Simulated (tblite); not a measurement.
# Relaxed scan of CH11PSi3

The run: relaxed scan of CH11PSi3, SMILES [SiH3][SiH2]C[SiH2]P. Method and program: GFN2-xTB relaxed scan under a harmonic restraint, gas phase (tblite 0.8.0).

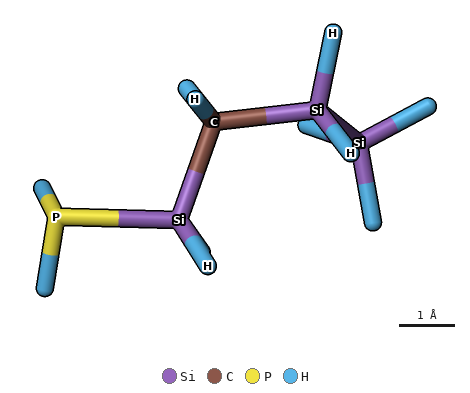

Figure 1. The input geometry (stick view, seen at a tilt). Bond lengths as drawn: C–H 1.09 Å, C–Si 1.90 to 1.91 Å, H–P 1.38 Å, H–Si 1.47 Å, P–Si 2.24 Å and Si–Si 2.31 Å.

## Input file
```
{"job": {"xc": "GFN2-xTB", "basis": "xTB", "coordinate": [["t", [15, 3, 14, 4], 0.3333333333333333], ["t", [3, 14, 15, 4], 0.3333333333333333], ["t", [14, 15, 3, 4], 0.3333333333333333]], "kind": "drive"}, "charge": 0, "multiplicity": 1}
Si    -2.462634     1.033734     0.662276
Si    -1.499200    -1.048098     0.406659
C      0.176042    -0.933862    -0.496459
Si     1.540505     0.008255     0.427680
P      3.384107    -0.063414    -0.850654
H     -2.200640     1.926319    -0.472523
H     -3.920947     0.962232     0.790165
H     -1.981870     1.738595     1.854172
H     -2.336980    -1.970734    -0.378774
H     -1.250350    -1.730781     1.684198
H      0.019759    -0.467978    -1.471303
H      0.537660    -1.941724    -0.705333
H      1.097317     1.381427     0.715018
H      1.882300    -0.646907     1.695140
H      2.935700     0.863710    -1.773790
H      4.071632     0.898170    -0.134278
```

The first line tells a small driver script what to run in tblite; the rest is the geometry in Å.

Hardware: 1 CPU thread, shared host.

Launched with:
```bash
OMP_NUM_THREADS=1 python <driver script> task.json out
```

## Output
```
point  coordinate     E/eV
  0     42.400     -419.61979
  1     29.900     -419.26065
  2     15.600     -418.89603
  3      0.300     -418.72076
  4    -15.700     -418.89746
  5    -29.900     -419.26328
  6    -42.200     -419.61693
  7    -51.900     -419.76290
```

## Summary

```csv
quantity,value
outcome,converged
wall time,1.6 s
peak memory,0.19 GiB
```

Hardware: one thread of Arm Neoverse V2. The machine was shared with other jobs.
